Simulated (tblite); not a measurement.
## C$_{3}$H$_{7}$Ge$_{2}$S: geometry relaxation

- system: C$_{3}$H$_{7}$Ge$_{2}$S, multiplicity 2
- method: GFN2-xTB geometry optimisation, gas phase (tblite 0.8.0)

It belongs to a series of runs on one base structure; here: H removed from Ge.

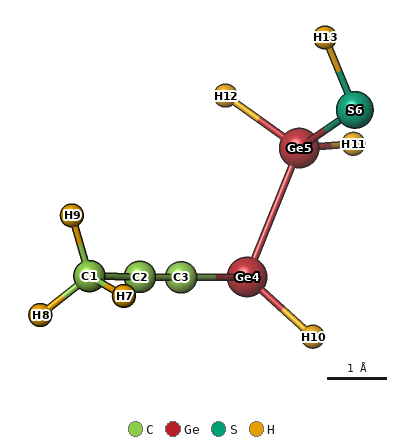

Figure 1. The input geometry (ball-and-stick view, seen at a tilt; atoms are numbered from 1 in the order of the input). Sticks mark near contacts. Bond lengths as drawn: C–C 1.19 to 1.48 Å, C–Ge 1.93 Å, C–H 1.10 to 1.12 Å, Ge–Ge 2.42 Å, Ge–H 1.54 to 1.57 Å, Ge–S 2.22 Å and H–S 1.41 Å.

## Input
```
{"job": {"kind": "relax", "xc": "GFN2-xTB", "basis": "xTB"}, "charge": 0, "multiplicity": 2}
C      3.132200    -0.156300     0.348000
C      1.821900     0.361200    -0.121400
C      0.769100     0.777600    -0.481900
Ge    -0.947900     1.432200    -1.084800
Ge    -2.660800    -0.213100    -0.611800
S     -2.533200    -0.740800     1.541900
H      3.343300     0.244400     1.377700
H      3.881300     0.172600    -0.390000
H      3.097700    -1.267800     0.499800
H     -1.249600     2.766600    -0.367300
H     -4.058800     0.252000    -1.048900
H     -2.191300    -1.490800    -1.391600
H     -2.408400    -2.137500     1.712600
```

The first line tells a small driver script what to run in tblite; the rest is the geometry in Å.

Hardware: 1 CPU thread, shared host.

Launch command:
```bash
OMP_NUM_THREADS=1 python <driver script> task.json out
```

## The program's output
```
step      E/eV     max force
  0    -462.73531    3.500
  1    -462.71090    5.982
  2    -462.95046    1.287
  3    -463.02173    0.985
  4    -463.07531    1.209
  5    -463.16177    0.832
  6    -463.20210    0.504
  7    -463.22569    0.323
  8    -463.24283    0.378
  9    -463.25681    0.346
 10    -463.26931    0.298
 11    -463.28015    0.250
 12    -463.28779    0.228
 13    -463.29255    0.181
 14    -463.29643    0.198
 15    -463.29996    0.204
 16    -463.30354    0.255
 17    -463.30693    0.211
 18    -463.30928    0.106
 19    -463.31058    0.078
 20    -463.31140    0.079
 21    -463.31220    0.083
 22    -463.31312    0.088
 23    -463.31417    0.102
 24    -463.31543    0.086
 25    -463.31691    0.103
 26    -463.31849    0.100
 27    -463.31991    0.112
 28    -463.32115    0.112
 29    -463.32235    0.100
 30    -463.32357    0.103
 31    -463.32494    0.140
 32    -463.32665    0.157
 33    -463.32883    0.145
 34    -463.33159    0.205
 35    -463.33490    0.216
 36    -463.33825    0.166
 37    -463.34130    0.148
 38    -463.34409    0.156
 39    -463.32645    0.821
 40    -463.34689    0.131
 41    -463.34797    0.104
 42    -463.35078    0.202
 43    -463.35203    0.112
 44    -463.35408    0.115
 45    -463.35631    0.107
 46    -463.35778    0.094
 47    -463.35880    0.079
 48    -463.36015    0.059
 49    -463.36062    0.062
 50    -463.36113    0.060
 51    -463.36204    0.098
 52    -463.36368    0.128
 53    -463.36615    0.142
 54    -463.36848    0.160
 55    -463.37009    0.101
 56    -463.37107    0.092
 57    -463.37192    0.072
 58    -463.37269    0.060
 59    -463.37338    0.067
 60    -463.37436    0.077
 61    -463.37549    0.085
 62    -463.37637    0.067
 63    -463.37684    0.054
 64    -463.37719    0.062
 65    -463.37753    0.049
 66    -463.37795    0.059
 67    -463.37814    0.048
 68    -463.37827    0.032
 69    -463.37840    0.028
 70    -463.37862    0.025
 71    -463.37891    0.033
 72    -463.37917    0.038
 73    -463.37938    0.035
 74    -463.37956    0.027
 75    -463.37973    0.035
 76    -463.37993    0.042
 77    -463.38022    0.050
 78    -463.38065    0.052
 79    -463.38130    0.057
 80    -463.38218    0.077
 81    -463.38301    0.082
 82    -463.38350    0.060
 83    -463.38378    0.046
 84    -463.38396    0.060
 85    -463.38429    0.078
 86    -463.38467    0.074
 87    -463.38577    0.065
 88    -463.38616    0.048
 89    -463.38650    0.029
 90    -463.38661    0.029
 91    -463.38673    0.032
 92    -463.38688    0.031
 93    -463.38711    0.039
 94    -463.38748    0.054
 95    -463.38810    0.069
 96    -463.38901    0.094
 97    -463.39011    0.104
 98    -463.39124    0.087
 99    -463.39215    0.055
100    -463.39268    0.046
101    -463.39305    0.040
102    -463.39331    0.030
103    -463.39345    0.028
104    -463.39357    0.060
105    -463.39371    0.072
106    -463.39393    0.030
107    -463.39432    0.047
108    -463.39450    0.044
109    -463.39472    0.032
110    -463.39488    0.025
111    -463.39497    0.023
112    -463.39503    0.015
113    -463.39505    0.023
114    -463.39507    0.022
115    -463.39510    0.020
116    -463.39513    0.015
117    -463.39519    0.013
118    -463.39527    0.019
119    -463.39537    0.021
120    -463.39546    0.018
121    -463.39551    0.013
122    -463.39554    0.008
```

## Trajectory as extended XYZ (Å, eV, eV/Å), 8 of the 123 frames kept, from step=0 to step=122
```
13
Properties=species:S:1:pos:R:3:forces:R:3 step=0 energy=-462.73531
C     3.1322   -0.1563    0.3480   -0.8300   0.0280   0.5740
C     1.8219    0.3612   -0.1214    3.0010  -1.3590   1.1820
C     0.7691    0.7776   -0.4819   -2.4580   1.0460  -0.3830
Ge   -0.9479    1.4322   -1.0848    0.3720  -0.0040  -1.0020
Ge   -2.6608   -0.2131   -0.6118    0.6800  -0.3040  -0.1080
S    -2.5332   -0.7408    1.5419   -0.0710  -1.1520   0.8180
H     3.3433    0.2444    1.3777   -0.0750  -0.0310  -1.0660
H     3.8813    0.1726   -0.3900   -0.1280  -0.3900   0.5410
H     3.0977   -1.2678    0.4998    0.0560   0.9330  -0.5840
H    -1.2496    2.7666   -0.3673    0.1420   0.0320   0.4300
H    -4.0588    0.2520   -1.0489   -0.0240  -0.3460   0.0310
H    -2.1913   -1.4908   -1.3916   -0.4980   0.2770   0.1300
H    -2.4084   -2.1375    1.7126   -0.1660   1.2710  -0.5640
13
Properties=species:S:1:pos:R:3:forces:R:3 step=17 energy=-463.30693
C     3.0809   -0.1378    0.3643    0.0450  -0.0190  -0.0370
C     1.8121    0.3786   -0.0970    0.0200   0.0230   0.0460
C     0.7391    0.8337   -0.4291    0.1000  -0.0670   0.0170
Ge   -0.8473    1.4857   -1.2663   -0.1140   0.1750  -0.0280
Ge   -2.5188   -0.2265   -0.5742   -0.0070  -0.0120  -0.0410
S    -2.6557   -0.7266    1.6039   -0.0030  -0.0930   0.0720
H     3.3332    0.2741    1.3431   -0.0290  -0.0170  -0.0650
H     3.8562    0.1438   -0.3522   -0.0050  -0.0210   0.0740
H     3.0434   -1.2261    0.4321    0.0000   0.0350   0.0150
H    -1.1376    2.6844   -0.2644    0.0050  -0.0890  -0.0330
H    -3.9693    0.1153   -0.9318   -0.0340   0.0440  -0.0540
H    -2.3517   -1.5821   -1.2860   -0.0240  -0.0300   0.0370
H    -2.3888   -2.0161    1.4399    0.0460   0.0710  -0.0040
13
Properties=species:S:1:pos:R:3:forces:R:3 step=35 energy=-463.33490
C     3.0732   -0.1393    0.3665    0.0690   0.0020   0.0130
C     1.8304    0.3884   -0.1489    0.1020  -0.0180  -0.0210
C     0.7683    0.8351   -0.5199    0.0290  -0.0750   0.0770
Ge   -0.8708    1.4886   -1.2473   -0.1060   0.0850  -0.1680
Ge   -2.5506   -0.2425   -0.5912   -0.0180  -0.0690  -0.0400
S    -2.7657   -0.7577    1.5786    0.0030  -0.0650   0.0010
H     3.2748    0.2940    1.3463   -0.0030  -0.0710   0.0370
H     3.9046    0.1148   -0.2937   -0.0890   0.0040  -0.0410
H     3.0103   -1.2255    0.4483    0.0180   0.0470   0.0440
H    -1.1397    2.5827   -0.1492   -0.0170   0.0240   0.0520
H    -3.9609    0.1985   -1.0087   -0.0040   0.0070   0.0490
H    -2.4752   -1.6338   -1.2529    0.0140   0.0270  -0.0330
H    -2.1032   -1.9028    1.4544    0.0030   0.1020   0.0310
13
Properties=species:S:1:pos:R:3:forces:R:3 step=52 energy=-463.36368
C     3.0677   -0.1500    0.3815   -0.0040   0.0200  -0.0070
C     1.8145    0.3572   -0.1395    0.0720  -0.0480  -0.0090
C     0.7431    0.7673   -0.5293    0.0600  -0.0390   0.0680
Ge   -0.8858    1.4823   -1.2490   -0.0620   0.0210   0.0320
Ge   -2.5798   -0.2802   -0.6576   -0.0060   0.0980  -0.0150
S    -2.8605   -0.8343    1.4815    0.0620  -0.0380   0.0840
H     3.2613    0.2877    1.3632    0.0040  -0.0580  -0.0570
H     3.8876    0.1198   -0.2905   -0.1090  -0.0360   0.0560
H     3.0260   -1.2385    0.4733    0.0150   0.1110  -0.0060
H    -1.1574    2.4845   -0.0496    0.0030  -0.0040  -0.0320
H    -3.9881    0.2289   -0.9729   -0.0210  -0.0120  -0.0310
H    -2.5519   -1.6199   -1.4050    0.0110  -0.0740  -0.0430
H    -1.7812   -1.6042    1.5762   -0.0240   0.0600  -0.0420
13
Properties=species:S:1:pos:R:3:forces:R:3 step=70 energy=-463.37862
C     3.0626   -0.1720    0.3910   -0.0070  -0.0090   0.0000
C     1.7766    0.3024   -0.0736    0.0190  -0.0130   0.0080
C     0.6792    0.6901   -0.4125    0.0160   0.0130  -0.0110
Ge   -0.8986    1.4589   -1.1998    0.0110   0.0190  -0.0070
Ge   -2.6437   -0.2660   -0.6962   -0.0140  -0.0020  -0.0090
S    -2.7991   -0.8417    1.4509   -0.0040   0.0120   0.0070
H     3.2942    0.2568    1.3664   -0.0140  -0.0030  -0.0170
H     3.8372    0.1262   -0.3171   -0.0210   0.0030   0.0120
H     3.0637   -1.2593    0.4720   -0.0210   0.0050  -0.0020
H    -1.1814    2.4926   -0.0358   -0.0120  -0.0130   0.0070
H    -4.0833    0.1561   -1.0073    0.0110  -0.0060   0.0040
H    -2.5376   -1.5994   -1.4627    0.0120  -0.0010   0.0000
H    -1.5741   -1.3443    1.5070    0.0230  -0.0040   0.0080
13
Properties=species:S:1:pos:R:3:forces:R:3 step=87 energy=-463.38577
C     2.9941   -0.2158    0.3995    0.0010   0.0010  -0.0060
C     1.7333    0.3038   -0.0852    0.0160  -0.0250   0.0110
C     0.6559    0.7252   -0.4452   -0.0010   0.0020   0.0180
Ge   -0.9306    1.5250   -1.1853   -0.0250   0.0350  -0.0130
Ge   -2.6152   -0.2767   -0.7472    0.0240  -0.0180   0.0580
S    -2.6379   -0.7694    1.4283   -0.0390   0.0130  -0.0460
H     3.2185    0.1981    1.3833   -0.0150  -0.0180  -0.0180
H     3.7910    0.0665   -0.2897   -0.0070  -0.0060   0.0050
H     2.9596   -1.3040    0.4684   -0.0180   0.0320   0.0010
H    -1.2613    2.4302    0.0742    0.0180   0.0030  -0.0160
H    -4.0858    0.0575   -1.0048   -0.0160  -0.0010  -0.0070
H    -2.4673   -1.6300   -1.4714    0.0140  -0.0010  -0.0030
H    -1.3587   -1.1100    1.4573    0.0470  -0.0170   0.0170
13
Properties=species:S:1:pos:R:3:forces:R:3 step=105 energy=-463.39371
C     2.8701   -0.2734    0.3894   -0.0120  -0.0020  -0.0030
C     1.6485    0.3260   -0.1018    0.0680  -0.0200   0.0100
C     0.6110    0.8297   -0.4707   -0.0330   0.0250  -0.0070
Ge   -0.9718    1.6486   -1.1972   -0.0160   0.0040   0.0000
Ge   -2.5167   -0.2752   -0.7300   -0.0260   0.0020   0.0260
S    -2.5034   -0.7575    1.4470    0.0260  -0.0140  -0.0200
H     3.0953    0.1024    1.3877    0.0130  -0.0090  -0.0110
H     3.6933   -0.0211   -0.2798    0.0030   0.0050   0.0150
H     2.7724   -1.3583    0.4301   -0.0090  -0.0010   0.0040
H    -1.2724    2.5537    0.0730   -0.0060  -0.0230  -0.0190
H    -4.0181   -0.1171   -1.0081    0.0180  -0.0040   0.0110
H    -2.2055   -1.6126   -1.4343    0.0110   0.0170   0.0010
H    -1.2071   -1.0449    1.4768   -0.0370   0.0200  -0.0070
13
Properties=species:S:1:pos:R:3:forces:R:3 step=122 energy=-463.39554
C     2.8361   -0.2975    0.3878    0.0030   0.0000   0.0010
C     1.6319    0.3368   -0.1022   -0.0020   0.0020  -0.0010
C     0.6021    0.8628   -0.4636   -0.0010  -0.0030  -0.0020
Ge   -0.9877    1.6689   -1.1944   -0.0020   0.0020   0.0030
Ge   -2.5037   -0.2760   -0.7249    0.0060   0.0030   0.0040
S    -2.4550   -0.7812    1.4435   -0.0030  -0.0030  -0.0030
H     3.0670    0.0572    1.3923   -0.0020  -0.0020   0.0010
H     3.6711   -0.0574   -0.2707   -0.0020   0.0030  -0.0040
H     2.7083   -1.3798    0.4126    0.0010  -0.0020   0.0020
H    -1.3022    2.5709    0.0715    0.0000  -0.0030  -0.0030
H    -4.0103   -0.1912   -0.9949    0.0010   0.0050   0.0000
H    -2.1240   -1.5814   -1.4524    0.0030  -0.0050   0.0010
H    -1.1378   -0.9315    1.4777    0.0000   0.0030  -0.0010
```

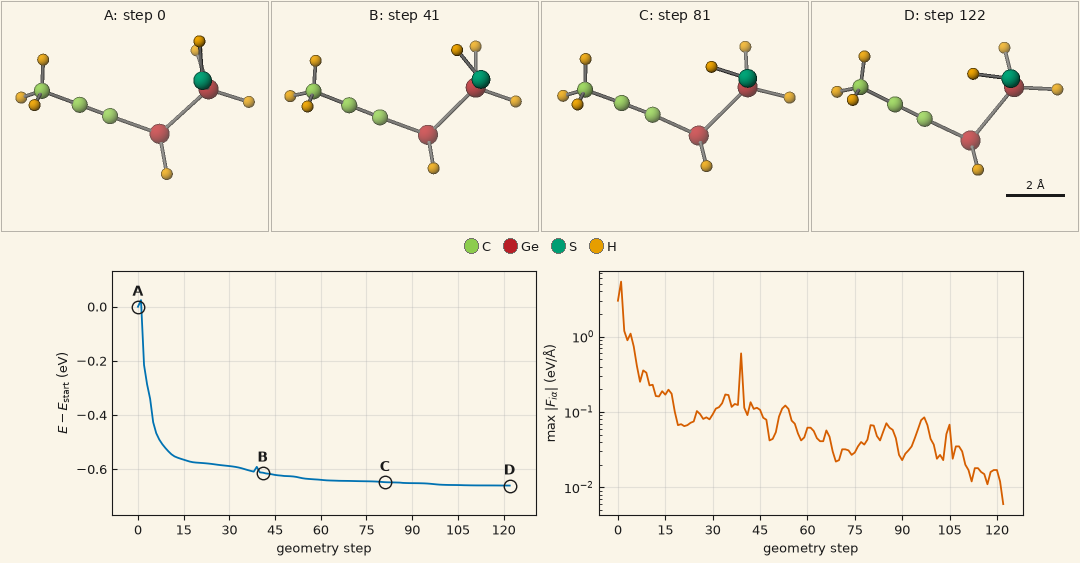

Figure 2. Frames of the relaxation (ball-and-stick view, seen at a tilt) above the curves, on which the letters mark them (steps are counted from 0).

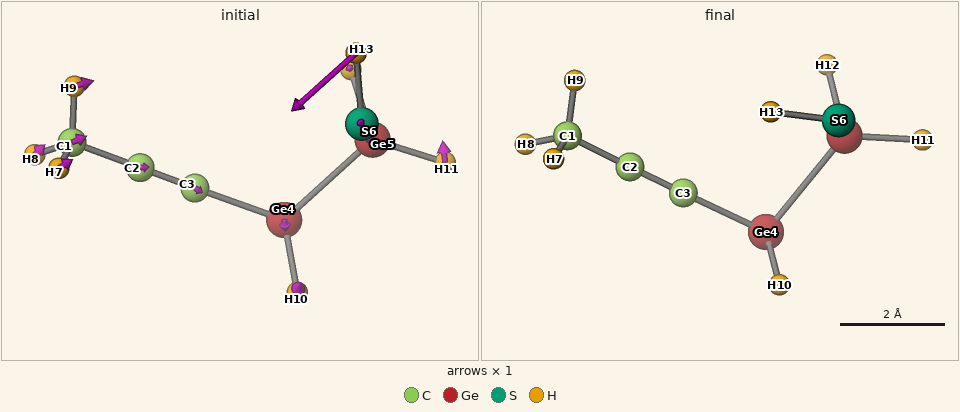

Figure 3. Before (left) and after (right) the relaxation, at one scale (ball-and-stick view, seen at a tilt). The pink arrows give the displacements, at true length. The energy falls by 0.660 eV in 122 geometry steps. Largest force component: 3 eV/Å at the start, 0.006 eV/Å at the end. The largest move after the best rigid fit is that of H13, 1.75 Å. Largest moves by element: H 1.75 Å, C 0.33 Å, Ge 0.27 Å, S 0.15 Å. Among the contacts that change: Ge4–Ge5 2.422 → 2.510 Å, S6–H13 1.413 → 1.326 Å, Ge4–H10 1.545 → 1.586 Å, C1–C2 1.485 → 1.447 Å. Among the angles that change: Ge5–S6–H13 110.9° → 94.2°, C3–Ge4–Ge5 109.7° → 95.9°, C3–Ge4–H10 108.7° → 95.7°. (Atoms are counted from 1 in the order of the input.)

## Summary

| quantity | value |
| --- | --- |
| outcome | converged |
| total energy | −463.3955 eV |
| wall time | 0.58 s |
| peak memory | 0.18 GiB |

Hardware: one thread of AMD EPYC 9B45. The machine was shared with other jobs.
